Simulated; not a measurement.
```xyz
9

Ga   -0.1048   -0.4257   -0.0802
H    -0.1003   -0.5257    1.4916
O     1.4119   -0.3425   -1.0499
H     2.2044   -0.4763   -0.4995
O    -1.5594   -0.4650   -1.1292
H    -2.3821   -0.4453   -0.6078
O    -0.0265    2.1696    1.3770
H     0.8851    2.4042    1.1133
H     0.0953    1.2987    1.8396
```

Not at a stationary point (largest force 0.7 eV/Å).

Method: RKS PBE-D4/def2-SVP.

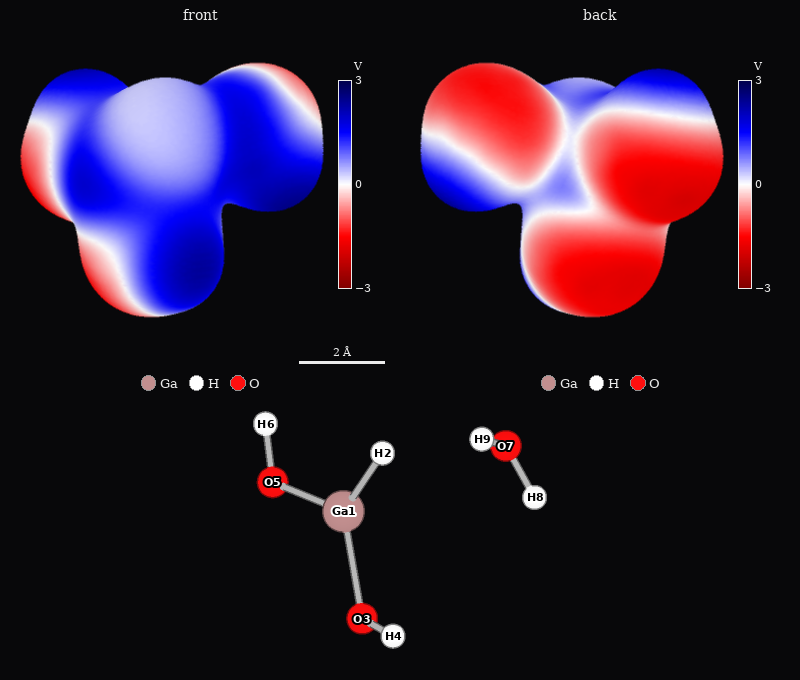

GaH₃O₂···H₂O. The electrostatic potential painted on the density surface at 0.002 e/bohr³, seen from the front and from behind; the colour scale runs from red (negative) to blue (positive). The bare structure is drawn below in the same view.

Where is the surface potential most negative and most positive?

Answer. The most negative region (about −1.9 V, or −44 kcal/mol for a unit charge) lies over O5, the most positive (about +2.4 V, or +55 kcal/mol for a unit charge) over H8. O5 is a likely acceptor of a hydrogen bond.

Run time: a run of the PBE-D4/def2-SVP relaxation behind this (9 atoms in its input) took 19 s (wall time) on 2 threads of Arm Neoverse V1, with a peak memory of 0.14 GiB. The host was shared with other jobs. The program was a development build.
